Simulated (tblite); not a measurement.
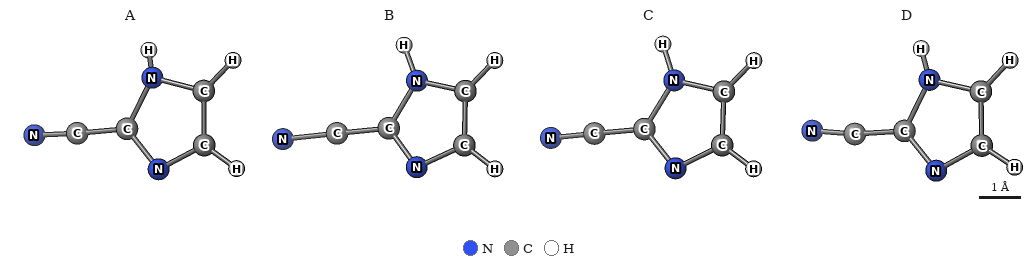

4 geometries from one relaxation of C₄H₃N₃ (charge −1, multiplicity 2), in shuffled order. Style: ball-and-stick. Shown at a tilt.

All numbers below come from GFN2-xTB geometry optimisation, gas phase (tblite). 

> Put them in the order of the run, from the start to the converged end.

B, C, D, A. They are steps 0, 4, 24, 53, at +2.581 eV, +0.107 eV, +0.038 eV relative to the last. Over 53 geometry steps the energy falls by 2.581 eV. The largest moves after the best rigid fit, 0.30 Å, are those of N and H atoms. Largest moves by element: N 0.30 Å, H 0.30 Å, C 0.08 Å. Among the contacts that change: C–N 1.476 → 1.179 Å, C–N 1.381 → 1.434 Å, C–N 1.313 → 1.365 Å, C–C 1.403 → 1.360 Å. Among the angles between lasting bonds that change: C–N–H 126.8° → 119.5°, C–N–H 125.3° → 118.2°, C–N–C 107.9° → 103.5°. Cost: 0.38 s on 1 thread of Arm Neoverse N1, with other jobs on the host.
